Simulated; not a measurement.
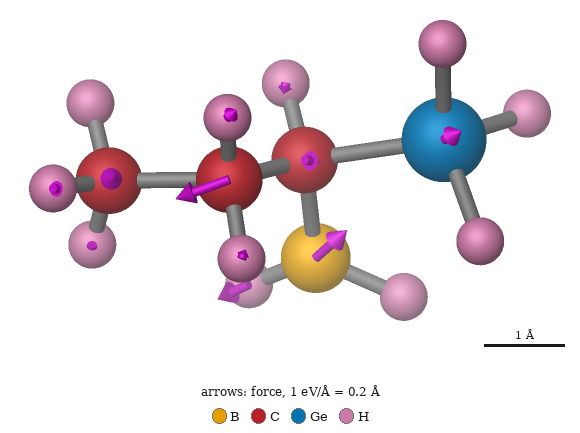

Starting geometry of C3H11BGe with the computed forces as purple arrows. Style: ball-and-stick. Shown from a free direction.

The run was meant to prepare an end point of a later path (torsion) calculation, from a guessed geometry; whether the relaxed structure still is that end point isn't judged here.

Method: RKS B3LYP-D4/def2-SVP. (no spin polarisation; force threshold 0.015 eV/Å; at most 40 steps)

Is this structure relaxed? If not, where do the atoms go?

Answer. It isn't relaxed: the largest force vector, on a C atom, is 3.65 eV/Å. The final displacements have little in common with the starting forces (cosine between the two patterns −0.10). An H atom moves most after the best rigid fit: 1.47 Å. By element the largest moves are H 1.47 Å, C 0.16 Å, Ge 0.12 Å, B 0.11 Å. Among the contacts that change: C–Ge 1.919 → 2.025 Å, B–H 1.116 → 1.210 Å, B–C 1.606 → 1.534 Å, C–C 1.597 → 1.531 Å. Among the angles between lasting bonds that change: B–C–Ge 105.8° → 98.5°, C–C–H 102.4° → 109.1°, B–C–C 114.2° → 119.2°. Among other motions, groups turn about B–C by about 85°. Over 18 geometry steps the energy falls by 0.828 eV. The largest force component goes from 3 to 0.011 eV/Å.

Cost: the B3LYP-D4/def2-SVP relaxation behind this (16 atoms in its input) took 1.8 min (wall time) on 2 threads of Arm Neoverse V1, with a peak memory of 0.43 GiB. Launch command: `dft run input.yaml --threads 2 --pin off --max-ram 3072MiB --backend cpu --events-out ev --progress --plain --runs-dir out`. The host was shared, so the time is rough. The program was a development build.
